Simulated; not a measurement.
# Run report: GeH₃BrClF, molecular dynamics (part 1 of 5)

- system: GeH₃BrClF
- method: RKS B3LYP/def2-SVP

It belongs to a series of runs on one base structure; here: dynamics from the highest image of the converged band. Figures and captions count atoms from 1; the log counts them from 0 in places.

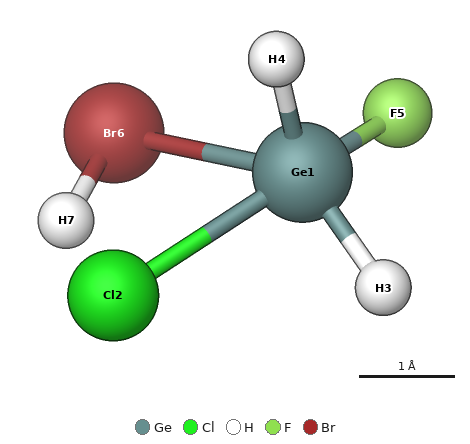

Fig. 1: The structure as given in the input (ball-and-stick view, seen at a tilt; atoms are numbered from 1 in the order of the input). Sticks mark near contacts. Bond lengths as drawn: Br–Ge 2.75 Å, Br–H 1.60 Å, Cl–Ge 2.50 Å, F–Ge 1.76 Å and Ge–H 1.53 Å.

**Input**
```yaml
crystal:
  periodic: [false, false, false]
  atoms:
    - { symbol: Ge, position_ang: [-0.115296, 0.013788, -0.019553] }
    - { symbol: Cl, position_ang: [-0.014972, 0.649539, 2.392199] }
    - { symbol: H, position_ang: [1.304312, -0.538929, 0.139625] }
    - { symbol: H, position_ang: [-0.444564, 1.425344, -0.500534] }
    - { symbol: F, position_ang: [-0.681588, -1.061937, -1.285771] }
    - { symbol: Br, position_ang: [-2.545746, -0.644651, 1.083752] }
    - { symbol: H, position_ang: [-1.579746, 0.050747, 2.155382] }
basis:
  gaussian: { orbitals: def2-SVP }
hamiltonian:
  xc: b3lyp
md:
  timestep: 0.5
  n_steps: 200
  ensemble: nve
  temperature: 100.0
  initial_velocities: maxwell_boltzmann
  seed: 3147
```

Run on 4 threads of Intel Xeon (Sapphire Rapids), 16 GiB of memory available, shared host.

Launch command:
```bash
dft run input.yaml --threads 4 --pin off --max-ram 5120MiB --backend cpu --events-out ev --progress --plain --runs-dir out
```

**Log**
```
Engine: dft, x86_64-unknown-linux-gnu
Functional definition: B3LYP
  parameter a0 = 0.2
  parameter ax = 0.72
  parameter ac = 0.81
  exchange = (1 - a0 - ax)*slater_x + ax*b88_x + a0*exact_x
  correlation = (1 - ac)*vwn_rpa_c + ac*lyp_c
1143 factors; integrals over basis functions are off by at most 3.9e-4 eV
mean field evaluation 1: about -141832.0011 eV, gradient 3.9e1 eV
mean field evaluation 2: about -141823.4937 eV, gradient 8.3e1 eV
mean field evaluation 4: about -141834.4171 eV, gradient 3.4e0 eV
mean field evaluation 8: about -141834.4426 eV, gradient 1.5e-1 eV
mean field evaluation 16: about -141834.4426 eV, gradient 3.5e-5 eV
mean field -141834.44263621 eV, -5212.3196280426 hartree, gradient 3.5e-5 eV, S^2 0.000000; 0 other end points of the search recorded, 0 dependent functions left out
the calculation of the forces begins
reference -141834.44287457 eV, -5212.3196368020 hartree; 48, 48 occupied and 63, 63 virtual orbitals, 1143 factors
md step     0: t =     0.00 fs  T =   100.0 K  F+E_penalty+E_count = -141834.44263621 eV  E_kin = 0.064630 eV  conserved = -141834.37800621 eV  (27 SCF iters)
these checks for a lower state are left out or cut short: starts, cluster_reference, orbital_swaps, neighbouring_geometries, increment
1143 factors; integrals over basis functions are off by at most 3.9e-4 eV
mean field -141834.44214827 eV, -5212.3196101112 hartree, gradient 1.4e-5 eV, S^2 0.000000; 0 other end points of the search recorded, 0 dependent functions left out
the calculation of the forces begins
reference -141834.44238654 eV, -5212.3196188674 hartree; 48, 48 occupied and 63, 63 virtual orbitals, 1143 factors
md step     1: t =     0.50 fs  T =    99.2 K  F+E_penalty+E_count = -141834.44214827 eV  E_kin = 0.064145 eV  conserved = -141834.37800361 eV  (24 SCF iters)
[... from here on the SCF iterations and repeated set-up lines of each step are left out, up to the last step ...]
md step     2: t =     1.00 fs  T =    97.1 K  F+E_penalty+E_count = -141834.44073050 eV  E_kin = 0.062733 eV  conserved = -141834.37799769 eV  (24 SCF iters)
md step     3: t =     1.50 fs  T =    93.6 K  F+E_penalty+E_count = -141834.43847328 eV  E_kin = 0.060484 eV  conserved = -141834.37798914 eV  (24 SCF iters)
md step     4: t =     2.00 fs  T =    89.0 K  F+E_penalty+E_count = -141834.43551008 eV  E_kin = 0.057532 eV  conserved = -141834.37797820 eV  (24 SCF iters)
md step     5: t =     2.50 fs  T =    83.6 K  F+E_penalty+E_count = -141834.43200675 eV  E_kin = 0.054040 eV  conserved = -141834.37796660 eV  (24 SCF iters)
md step     6: t =     3.00 fs  T =    77.7 K  F+E_penalty+E_count = -141834.42814437 eV  E_kin = 0.050189 eV  conserved = -141834.37795497 eV  (24 SCF iters)
md step     7: t =     3.50 fs  T =    71.4 K  F+E_penalty+E_count = -141834.42410540 eV  E_kin = 0.046161 eV  conserved = -141834.37794415 eV  (24 SCF iters)
md step     8: t =     4.00 fs  T =    65.2 K  F+E_penalty+E_count = -141834.42006015 eV  E_kin = 0.042125 eV  conserved = -141834.37793478 eV  (24 SCF iters)
md step     9: t =     4.50 fs  T =    59.2 K  F+E_penalty+E_count = -141834.41615667 eV  E_kin = 0.038229 eV  conserved = -141834.37792721 eV  (25 SCF iters)
md step    10: t =     5.00 fs  T =    53.5 K  F+E_penalty+E_count = -141834.41251541 eV  E_kin = 0.034594 eV  conserved = -141834.37792174 eV  (25 SCF iters)
md step    11: t =     5.50 fs  T =    48.4 K  F+E_penalty+E_count = -141834.40922701 eV  E_kin = 0.031309 eV  conserved = -141834.37791772 eV  (25 SCF iters)
md step    12: t =     6.00 fs  T =    44.0 K  F+E_penalty+E_count = -141834.40635634 eV  E_kin = 0.028441 eV  conserved = -141834.37791500 eV  (25 SCF iters)
md step    13: t =     6.50 fs  T =    40.3 K  F+E_penalty+E_count = -141834.40394684 eV  E_kin = 0.026034 eV  conserved = -141834.37791327 eV  (25 SCF iters)
md step    14: t =     7.00 fs  T =    37.3 K  F+E_penalty+E_count = -141834.40202656 eV  E_kin = 0.024114 eV  conserved = -141834.37791214 eV  (25 SCF iters)
md step    15: t =     7.50 fs  T =    35.1 K  F+E_penalty+E_count = -141834.40061415 eV  E_kin = 0.022702 eV  conserved = -141834.37791167 eV  (25 SCF iters)
md step    16: t =     8.00 fs  T =    33.7 K  F+E_penalty+E_count = -141834.39972137 eV  E_kin = 0.021810 eV  conserved = -141834.37791107 eV  (25 SCF iters)
md step    17: t =     8.50 fs  T =    33.2 K  F+E_penalty+E_count = -141834.39935670 eV  E_kin = 0.021446 eV  conserved = -141834.37791080 eV  (24 SCF iters)
md step    18: t =     9.00 fs  T =    33.4 K  F+E_penalty+E_count = -141834.39952293 eV  E_kin = 0.021612 eV  conserved = -141834.37791100 eV  (25 SCF iters)
md step    19: t =     9.50 fs  T =    34.5 K  F+E_penalty+E_count = -141834.40021493 eV  E_kin = 0.022303 eV  conserved = -141834.37791191 eV  (25 SCF iters)
md step    20: t =    10.00 fs  T =    36.4 K  F+E_penalty+E_count = -141834.40141567 eV  E_kin = 0.023502 eV  conserved = -141834.37791380 eV  (25 SCF iters)
md step    21: t =    10.50 fs  T =    39.0 K  F+E_penalty+E_count = -141834.40309222 eV  E_kin = 0.025175 eV  conserved = -141834.37791701 eV  (28 SCF iters)
md step    22: t =    11.00 fs  T =    42.2 K  F+E_penalty+E_count = -141834.40519188 eV  E_kin = 0.027270 eV  conserved = -141834.37792141 eV  (25 SCF iters)
md step    23: t =    11.50 fs  T =    46.0 K  F+E_penalty+E_count = -141834.40764117 eV  E_kin = 0.029714 eV  conserved = -141834.37792713 eV  (25 SCF iters)
md step    24: t =    12.00 fs  T =    50.1 K  F+E_penalty+E_count = -141834.41034554 eV  E_kin = 0.032412 eV  conserved = -141834.37793399 eV  (26 SCF iters)
md step    25: t =    12.50 fs  T =    54.5 K  F+E_penalty+E_count = -141834.41319259 eV  E_kin = 0.035251 eV  conserved = -141834.37794189 eV  (26 SCF iters)
md step    26: t =    13.00 fs  T =    59.0 K  F+E_penalty+E_count = -141834.41605644 eV  E_kin = 0.038107 eV  conserved = -141834.37794993 eV  (26 SCF iters)
md step    27: t =    13.50 fs  T =    63.2 K  F+E_penalty+E_count = -141834.41880631 eV  E_kin = 0.040849 eV  conserved = -141834.37795776 eV  (26 SCF iters)
md step    28: t =    14.00 fs  T =    67.1 K  F+E_penalty+E_count = -141834.42131445 eV  E_kin = 0.043350 eV  conserved = -141834.37796488 eV  (26 SCF iters)
md step    29: t =    14.50 fs  T =    70.4 K  F+E_penalty+E_count = -141834.42346538 eV  E_kin = 0.045495 eV  conserved = -141834.37797070 eV  (26 SCF iters)
md step    30: t =    15.00 fs  T =    73.0 K  F+E_penalty+E_count = -141834.42516473 eV  E_kin = 0.047190 eV  conserved = -141834.37797481 eV  (26 SCF iters)
md step    31: t =    15.50 fs  T =    74.8 K  F+E_penalty+E_count = -141834.42634599 eV  E_kin = 0.048369 eV  conserved = -141834.37797689 eV  (26 SCF iters)
md step    32: t =    16.00 fs  T =    75.8 K  F+E_penalty+E_count = -141834.42697491 eV  E_kin = 0.048998 eV  conserved = -141834.37797680 eV  (26 SCF iters)
md step    33: t =    16.50 fs  T =    75.9 K  F+E_penalty+E_count = -141834.42705075 eV  E_kin = 0.049076 eV  conserved = -141834.37797490 eV  (26 SCF iters)
md step    34: t =    17.00 fs  T =    75.2 K  F+E_penalty+E_count = -141834.42660312 eV  E_kin = 0.048632 eV  conserved = -141834.37797139 eV  (26 SCF iters)
md step    35: t =    17.50 fs  T =    73.8 K  F+E_penalty+E_count = -141834.42568712 eV  E_kin = 0.047720 eV  conserved = -141834.37796676 eV  (25 SCF iters)
md step    36: t =    18.00 fs  T =    71.8 K  F+E_penalty+E_count = -141834.42437563 eV  E_kin = 0.046414 eV  conserved = -141834.37796175 eV  (25 SCF iters)
md step    37: t =    18.50 fs  T =    69.3 K  F+E_penalty+E_count = -141834.42275033 eV  E_kin = 0.044794 eV  conserved = -141834.37795646 eV  (25 SCF iters)
md step    38: t =    19.00 fs  T =    66.4 K  F+E_penalty+E_count = -141834.42089517 eV  E_kin = 0.042944 eV  conserved = -141834.37795142 eV  (25 SCF iters)
md step    39: t =    19.50 fs  T =    63.4 K  F+E_penalty+E_count = -141834.41888963 eV  E_kin = 0.040943 eV  conserved = -141834.37794638 eV  (25 SCF iters)
md step    40: t =    20.00 fs  T =    60.1 K  F+E_penalty+E_count = -141834.41680774 eV  E_kin = 0.038865 eV  conserved = -141834.37794224 eV  (25 SCF iters)
md step    41: t =    20.50 fs  T =    56.9 K  F+E_penalty+E_count = -141834.41471530 eV  E_kin = 0.036777 eV  conserved = -141834.37793838 eV  (25 SCF iters)
md step    42: t =    21.00 fs  T =    53.8 K  F+E_penalty+E_count = -141834.41267403 eV  E_kin = 0.034739 eV  conserved = -141834.37793460 eV  (25 SCF iters)
md step    43: t =    21.50 fs  T =    50.8 K  F+E_penalty+E_count = -141834.41074429 eV  E_kin = 0.032814 eV  conserved = -141834.37793066 eV  (28 SCF iters)
md step    44: t =    22.00 fs  T =    48.1 K  F+E_penalty+E_count = -141834.40898881 eV  E_kin = 0.031062 eV  conserved = -141834.37792670 eV  (25 SCF iters)
md step    45: t =    22.50 fs  T =    45.7 K  F+E_penalty+E_count = -141834.40747363 eV  E_kin = 0.029551 eV  conserved = -141834.37792228 eV  (25 SCF iters)
md step    46: t =    23.00 fs  T =    43.9 K  F+E_penalty+E_count = -141834.40626994 eV  E_kin = 0.028352 eV  conserved = -141834.37791829 eV  (25 SCF iters)
md step    47: t =    23.50 fs  T =    42.6 K  F+E_penalty+E_count = -141834.40544859 eV  E_kin = 0.027535 eV  conserved = -141834.37791399 eV  (25 SCF iters)
md step    48: t =    24.00 fs  T =    42.0 K  F+E_penalty+E_count = -141834.40507869 eV  E_kin = 0.027168 eV  conserved = -141834.37791030 eV  (25 SCF iters)
md step    49: t =    24.50 fs  T =    42.3 K  F+E_penalty+E_count = -141834.40521920 eV  E_kin = 0.027312 eV  conserved = -141834.37790768 eV  (25 SCF iters)
md step    50: t =    25.00 fs  T =    43.3 K  F+E_penalty+E_count = -141834.40591247 eV  E_kin = 0.028006 eV  conserved = -141834.37790654 eV  (25 SCF iters)
md step    51: t =    25.50 fs  T =    45.3 K  F+E_penalty+E_count = -141834.40717748 eV  E_kin = 0.029270 eV  conserved = -141834.37790722 eV  (25 SCF iters)
md step    52: t =    26.00 fs  T =    48.1 K  F+E_penalty+E_count = -141834.40900450 eV  E_kin = 0.031095 eV  conserved = -141834.37790992 eV  (26 SCF iters)
md step    53: t =    26.50 fs  T =    51.7 K  F+E_penalty+E_count = -141834.41135185 eV  E_kin = 0.033437 eV  conserved = -141834.37791477 eV  (25 SCF iters)
md step    54: t =    27.00 fs  T =    56.0 K  F+E_penalty+E_count = -141834.41414502 eV  E_kin = 0.036223 eV  conserved = -141834.37792160 eV  (25 SCF iters)
md step    55: t =    27.50 fs  T =    60.9 K  F+E_penalty+E_count = -141834.41727898 eV  E_kin = 0.039349 eV  conserved = -141834.37793012 eV  (25 SCF iters)
md step    56: t =    28.00 fs  T =    66.0 K  F+E_penalty+E_count = -141834.42062323 eV  E_kin = 0.042683 eV  conserved = -141834.37793999 eV  (25 SCF iters)
md step    57: t =    28.50 fs  T =    71.3 K  F+E_penalty+E_count = -141834.42402882 eV  E_kin = 0.046078 eV  conserved = -141834.37795038 eV  (25 SCF iters)
md step    58: t =    29.00 fs  T =    76.4 K  F+E_penalty+E_count = -141834.42733793 eV  E_kin = 0.049378 eV  conserved = -141834.37796017 eV  (25 SCF iters)
md step    59: t =    29.50 fs  T =    81.1 K  F+E_penalty+E_count = -141834.43039646 eV  E_kin = 0.052427 eV  conserved = -141834.37796988 eV  (25 SCF iters)
md step    60: t =    30.00 fs  T =    85.2 K  F+E_penalty+E_count = -141834.43306160 eV  E_kin = 0.055083 eV  conserved = -141834.37797822 eV  (25 SCF iters)
md step    61: t =    30.50 fs  T =    88.6 K  F+E_penalty+E_count = -141834.43521532 eV  E_kin = 0.057231 eV  conserved = -141834.37798471 eV  (31 SCF iters)
md step    62: t =    31.00 fs  T =    91.0 K  F+E_penalty+E_count = -141834.43677277 eV  E_kin = 0.058784 eV  conserved = -141834.37798832 eV  (31 SCF iters)
md step    63: t =    31.50 fs  T =    92.4 K  F+E_penalty+E_count = -141834.43769231 eV  E_kin = 0.059703 eV  conserved = -141834.37798929 eV  (31 SCF iters)
md step    64: t =    32.00 fs  T =    92.8 K  F+E_penalty+E_count = -141834.43798023 eV  E_kin = 0.059993 eV  conserved = -141834.37798726 eV  (31 SCF iters)
md step    65: t =    32.50 fs  T =    92.4 K  F+E_penalty+E_count = -141834.43769499 eV  E_kin = 0.059714 eV  conserved = -141834.37798143 eV  (26 SCF iters)
md step    66: t =    33.00 fs  T =    91.3 K  F+E_penalty+E_count = -141834.43695053 eV  E_kin = 0.058978 eV  conserved = -141834.37797213 eV  (31 SCF iters)
md step    67: t =    33.50 fs  T =    89.7 K  F+E_penalty+E_count = -141834.43591339 eV  E_kin = 0.057954 eV  conserved = -141834.37795965 eV  (25 SCF iters)
md step    68: t =    34.00 fs  T =    88.0 K  F+E_penalty+E_count = -141834.43479716 eV  E_kin = 0.056852 eV  conserved = -141834.37794485 eV  (25 SCF iters)
md step    69: t =    34.50 fs  T =    86.5 K  F+E_penalty+E_count = -141834.43385013 eV  E_kin = 0.055921 eV  conserved = -141834.37792879 eV  (25 SCF iters)
md step    70: t =    35.00 fs  T =    85.8 K  F+E_penalty+E_count = -141834.43333710 eV  E_kin = 0.055424 eV  conserved = -141834.37791298 eV  (25 SCF iters)
md step    71: t =    35.50 fs  T =    86.1 K  F+E_penalty+E_count = -141834.43351477 eV  E_kin = 0.055615 eV  conserved = -141834.37789930 eV  (25 SCF iters)
md step    72: t =    36.00 fs  T =    87.8 K  F+E_penalty+E_count = -141834.43460271 eV  E_kin = 0.056713 eV  conserved = -141834.37788950 eV  (25 SCF iters)
md step    73: t =    36.50 fs  T =    91.1 K  F+E_penalty+E_count = -141834.43675551 eV  E_kin = 0.058870 eV  conserved = -141834.37788529 eV  (25 SCF iters)
md step    74: t =    37.00 fs  T =    96.2 K  F+E_penalty+E_count = -141834.44003983 eV  E_kin = 0.062153 eV  conserved = -141834.37788727 eV  (25 SCF iters)
md step    75: t =    37.50 fs  T =   102.9 K  F+E_penalty+E_count = -141834.44442385 eV  E_kin = 0.066529 eV  conserved = -141834.37789529 eV  (24 SCF iters)
md step    76: t =    38.00 fs  T =   111.2 K  F+E_penalty+E_count = -141834.44978069 eV  E_kin = 0.071873 eV  conserved = -141834.37790811 eV  (24 SCF iters)
md step    77: t =    38.50 fs  T =   120.7 K  F+E_penalty+E_count = -141834.45590643 eV  E_kin = 0.077982 eV  conserved = -141834.37792397 eV  (25 SCF iters)
md step    78: t =    39.00 fs  T =   130.9 K  F+E_penalty+E_count = -141834.46254842 eV  E_kin = 0.084608 eV  conserved = -141834.37794085 eV  (25 SCF iters)
md step    79: t =    39.50 fs  T =   141.5 K  F+E_penalty+E_count = -141834.46943745 eV  E_kin = 0.091481 eV  conserved = -141834.37795654 eV  (25 SCF iters)
md step    80: t =    40.00 fs  T =   152.2 K  F+E_penalty+E_count = -141834.47631900 eV  E_kin = 0.098349 eV  conserved = -141834.37796968 eV  (25 SCF iters)
md step    81: t =    40.50 fs  T =   162.5 K  F+E_penalty+E_count = -141834.48297593 eV  E_kin = 0.104996 eV  conserved = -141834.37797946 eV  (26 SCF iters)
md step    82: t =    41.00 fs  T =   172.1 K  F+E_penalty+E_count = -141834.48924242 eV  E_kin = 0.111257 eV  conserved = -141834.37798565 eV  (26 SCF iters)
md step    83: t =    41.50 fs  T =   181.1 K  F+E_penalty+E_count = -141834.49500848 eV  E_kin = 0.117020 eV  conserved = -141834.37798847 eV  (26 SCF iters)
md step    84: t =    42.00 fs  T =   189.1 K  F+E_penalty+E_count = -141834.50021752 eV  E_kin = 0.122229 eV  conserved = -141834.37798839 eV  (26 SCF iters)
md step    85: t =    42.50 fs  T =   196.3 K  F+E_penalty+E_count = -141834.50485998 eV  E_kin = 0.126874 eV  conserved = -141834.37798590 eV  (26 SCF iters)
md step    86: t =    43.00 fs  T =   202.7 K  F+E_penalty+E_count = -141834.50896575 eV  E_kin = 0.130985 eV  conserved = -141834.37798113 eV  (27 SCF iters)
md step    87: t =    43.50 fs  T =   208.3 K  F+E_penalty+E_count = -141834.51259917 eV  E_kin = 0.134624 eV  conserved = -141834.37797496 eV  (25 SCF iters)
md step    88: t =    44.00 fs  T =   213.3 K  F+E_penalty+E_count = -141834.51585322 eV  E_kin = 0.137886 eV  conserved = -141834.37796718 eV  (25 SCF iters)
md step    89: t =    44.50 fs  T =   218.0 K  F+E_penalty+E_count = -141834.51884922 eV  E_kin = 0.140891 eV  conserved = -141834.37795783 eV  (24 SCF iters)
md step    90: t =    45.00 fs  T =   222.5 K  F+E_penalty+E_count = -141834.52173603 eV  E_kin = 0.143789 eV  conserved = -141834.37794674 eV  (24 SCF iters)
md step    91: t =    45.50 fs  T =   227.1 K  F+E_penalty+E_count = -141834.52469026 eV  E_kin = 0.146756 eV  conserved = -141834.37793411 eV  (25 SCF iters)
md step    92: t =    46.00 fs  T =   232.1 K  F+E_penalty+E_count = -141834.52791406 eV  E_kin = 0.149994 eV  conserved = -141834.37792003 eV  (25 SCF iters)
md step    93: t =    46.50 fs  T =   237.9 K  F+E_penalty+E_count = -141834.53163100 eV  E_kin = 0.153726 eV  conserved = -141834.37790527 eV  (25 SCF iters)
md step    94: t =    47.00 fs  T =   244.8 K  F+E_penalty+E_count = -141834.53607691 eV  E_kin = 0.158186 eV  conserved = -141834.37789091 eV  (25 SCF iters)
md step    95: t =    47.50 fs  T =   253.1 K  F+E_penalty+E_count = -141834.54148523 eV  E_kin = 0.163608 eV  conserved = -141834.37787734 eV  (25 SCF iters)
md step    96: t =    48.00 fs  T =   263.4 K  F+E_penalty+E_count = -141834.54807096 eV  E_kin = 0.170204 eV  conserved = -141834.37786650 eV  (25 SCF iters)
md step    97: t =    48.50 fs  T =   275.6 K  F+E_penalty+E_count = -141834.55600628 eV  E_kin = 0.178146 eV  conserved = -141834.37786005 eV  (25 SCF iters)
md step    98: t =    49.00 fs  T =   290.2 K  F+E_penalty+E_count = -141834.56539512 eV  E_kin = 0.187536 eV  conserved = -141834.37785961 eV  (25 SCF iters)
md step    99: t =    49.50 fs  T =   306.9 K  F+E_penalty+E_count = -141834.57624662 eV  E_kin = 0.198379 eV  conserved = -141834.37786761 eV  (25 SCF iters)
md step   100: t =    50.00 fs  T =   325.8 K  F+E_penalty+E_count = -141834.58844651 eV  E_kin = 0.210561 eV  conserved = -141834.37788586 eV  (30 SCF iters)
md step   101: t =    50.50 fs  T =   346.3 K  F+E_penalty+E_count = -141834.60173303 eV  E_kin = 0.223818 eV  conserved = -141834.37791498 eV  (30 SCF iters)
md step   102: t =    51.00 fs  T =   367.8 K  F+E_penalty+E_count = -141834.61568326 eV  E_kin = 0.237728 eV  conserved = -141834.37795556 eV  (30 SCF iters)
md step   103: t =    51.50 fs  T =   389.5 K  F+E_penalty+E_count = -141834.62971378 eV  E_kin = 0.251708 eV  conserved = -141834.37800611 eV  (30 SCF iters)
md step   104: t =    52.00 fs  T =   410.1 K  F+E_penalty+E_count = -141834.64311155 eV  E_kin = 0.265049 eV  conserved = -141834.37806216 eV  (30 SCF iters)
md step   105: t =    52.50 fs  T =   428.6 K  F+E_penalty+E_count = -141834.65510830 eV  E_kin = 0.276993 eV  conserved = -141834.37811548 eV  (30 SCF iters)
md step   106: t =    53.00 fs  T =   443.8 K  F+E_penalty+E_count = -141834.66500973 eV  E_kin = 0.286856 eV  conserved = -141834.37815411 eV  (29 SCF iters)
md step   107: t =    53.50 fs  T =   455.2 K  F+E_penalty+E_count = -141834.67237765 eV  E_kin = 0.294214 eV  conserved = -141834.37816389 eV  (27 SCF iters)
md step   108: t =    54.00 fs  T =   462.8 K  F+E_penalty+E_count = -141834.67723708 eV  E_kin = 0.299104 eV  conserved = -141834.37813314 eV  (30 SCF iters)
md step   109: t =    54.50 fs  T =   467.6 K  F+E_penalty+E_count = -141834.68024003 eV  E_kin = 0.302182 eV  conserved = -141834.37805753 eV  (31 SCF iters)
md step   110: t =    55.00 fs  T =   471.5 K  F+E_penalty+E_count = -141834.68269777 eV  E_kin = 0.304748 eV  conserved = -141834.37794961 eV  (31 SCF iters)
md step   111: t =    55.50 fs  T =   477.4 K  F+E_penalty+E_count = -141834.68638328 eV  E_kin = 0.308547 eV  conserved = -141834.37783628 eV  (31 SCF iters)
```

Run time: the B3LYP/def2-SVP dynamics run behind this (7 atoms in its input) took 6.9 min of wall time on 4 threads of Intel Xeon Platinum 8488C (Sapphire Rapids). The machine was shared, so the time is rough. The program was a development build.
